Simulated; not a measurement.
# States layer by layer in V₂CO₂ MXene monolayer

The density of states of V₂CO₂ MXene monolayer, projected onto the atoms of each layer (PBE+U-D4, 18 × 18 k-points in the plane). Symbols along the top name the layers, the dashed line is the Fermi level. The brightest or darkest 1 % of values share one colour.

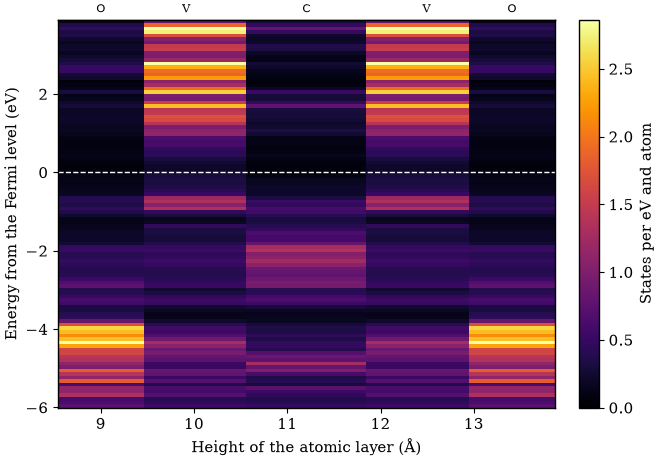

Within 1 eV of the Fermi level the V layers at 9.9 and 12.5 Å have the most states, 0.58 per eV and atom, and the O layers at 9.0 and 13.4 Å the fewest, 0.16. Only some of the empty bands were computed, so the map stops below the last of them and may lack states near its top. The sheet is a model: the run doesn't tell whether it can be made.

Cost of the run (SCF, bands and DOS, PBE+U-D4, spin-polarised, V2CO2, 5 atoms, k-mesh 18×18×1, cutoff 420 eV): 9.8 min of wall time on 4 threads of Arm Neoverse N1, shared host.
